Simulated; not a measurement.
# La on Hf(0001): the work function

The potential energy of an electron, averaged over planes parallel to the surface, for a clean slab of Hf(0001) and one with La on its upper face (PBE). Zero is each slab's Fermi level.

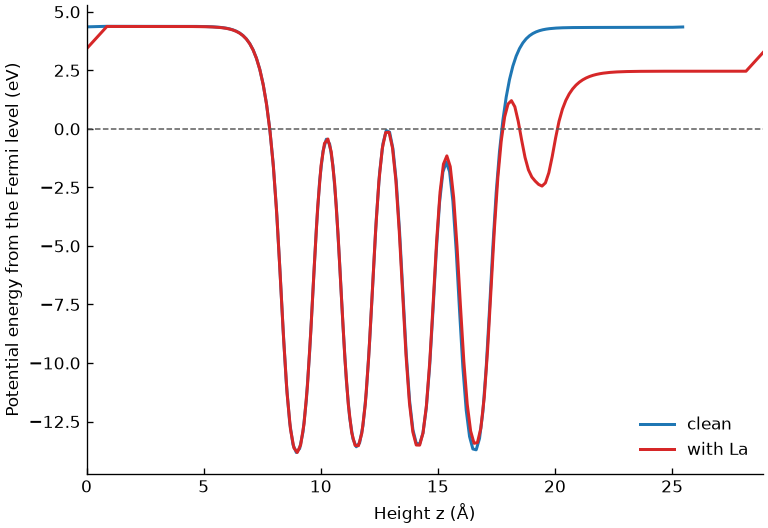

There is one La atom to 35.5 Å² of surface. La lowers the work function of the covered face from 4.33 to 2.46 eV; the bare lower face of the same slab stays at 4.37 eV. A drop means that the layer carries a dipole with its positive end outwards, of 0.37 e Å for each adsorbate. The slopes at the cell's edges are the counter-step of the dipole correction.

Values given without a source come from calculations.

Wall times of the underlying runs (PBE, cutoff 420 eV), all on 4 threads of Arm Neoverse V1, shared host:

| run | formula | atoms | k-mesh | wall time |
| --- | --- | --- | --- | --- |
| relaxation of atoms | Hf | 4 | 12×12×1 | 34 s |
| relaxation of atoms and DOS | LaHf16 | 17 | 6×6×1 | 11 min |
